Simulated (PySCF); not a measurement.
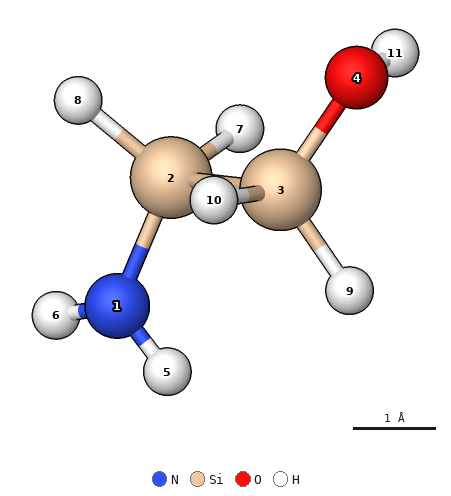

*The structure as given in the input (ball-and-stick view, seen at a tilt; atoms are numbered from 1 in the order of the input).*

Bond lengths as drawn: H–N 1.01 Å, H–O 0.96 Å, H–Si 1.49 to 1.51 Å, N–Si 1.74 Å, O–Si 1.67 Å and Si–Si 2.35 Å.

**Core-level calculation, with input and output: Si₂NH₇O**

- system: Si₂NH₇O, SMILES N[SiH2][SiH2]O
- method: delta-SCF UKS B3LYP, pcX-2 on the ionised atom, pcseg-1 elsewhere, spin-free X2C (PySCF 2.14.0)

Figures and captions count atoms from 1; the log counts them from 0 in places.

## Input file
```
{"job": {"kind": "xps", "xc": "B3LYP"}, "charge": 0, "multiplicity": 1}
N     -1.908267    -0.193266    -0.871941
Si    -0.788487    -0.191898     0.454277
Si     1.379587    -0.067441    -0.441960
O      2.510997     0.260244     0.748645
H     -1.820975     0.507352    -1.599434
H     -2.882481    -0.426748    -0.714820
H     -0.933854     0.930159     1.455301
H     -0.993271    -1.454295     1.230321
H      1.382190     0.981969    -1.519515
H      1.797019    -1.355378    -1.064510
H      2.292780     0.982172     1.345162
```

The first line tells a small driver script what to run in PySCF; the rest is the geometry in Å.

Run on 1 CPU thread, shared host.

Command:
```bash
OMP_NUM_THREADS=1 python <driver script> task.json out
```

## What the program printed
```
ground state, core basis on atom 0 (N), 130 functions
  cycle   1  E = -714.30895822  |g| = 8.07e-01
  cycle   2  E = -714.03647736  |g| = 1.41e+00
  cycle   3  E = -714.43392412  |g| = 8.62e-02
  cycle   4  E = -714.43475152  |g| = 6.45e-02
  cycle   5  E = -714.43557237  |g| = 9.01e-03
  cycle   6  E = -714.43558971  |g| = 1.11e-03
  cycle   7  E = -714.43559043  |g| = 2.70e-04
  E(ground) = -714.43511235 Eh
hole in N 1s of atom 0
  cycle   1  E = -698.87100108  |g| = 1.87e+00
  cycle   2  E = -698.43719543  |g| = 1.95e+00
  cycle   3  E = -699.53406740  |g| = 2.92e-01
[... 56 cycles left out ...]
  cycle   5  E = -714.45338717  |g| = 1.98e-04
  E(ground) = -714.45284431 Eh
hole in O 1s of atom 3
  cycle   1  E = -693.86390683  |g| = 2.23e+00
  cycle   2  E = -691.61524998  |g| = 2.58e+00
  cycle   3  E = -694.18186550  |g| = 9.96e-01
  cycle   4  E = -694.62627267  |g| = 3.31e-01
  cycle   5  E = -694.66816514  |g| = 1.09e-01
  cycle   6  E = -694.67310128  |g| = 1.93e-02
  cycle   7  E = -694.67331365  |g| = 4.38e-03
  cycle   8  E = -694.67332485  |g| = 7.47e-04
  cycle   9  E = -694.67332494  |g| = 2.44e-04
  E(ion) = -694.67317461 Eh   <S^2> = 0.7568   hole on atom = 1.000   binding energy = 538.232 eV
```

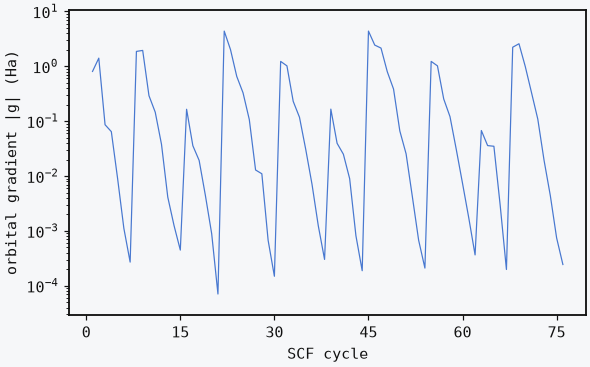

*Convergence of the self-consistent field: orbital gradient |g| against the SCF cycle.*

All cycles printed in the log are drawn one after another.

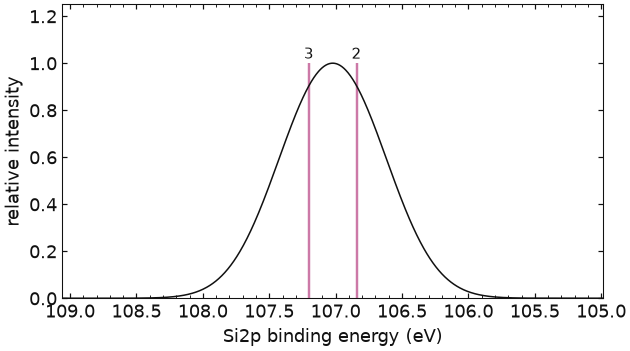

*Si2p binding energies by ΔSCF of the atoms computed, labelled by atom number, with a Gaussian envelope of 0.8 eV full width.*

They run from 106.84 eV (atom 2) to 107.20 eV (atom 3).

## Summary

| quantity | value |
| --- | --- |
| outcome | converged |
| wall time | 35 s |
| peak memory | 0.53 GiB |

Hardware: one thread of Arm Neoverse V1. The machine was shared with other jobs.
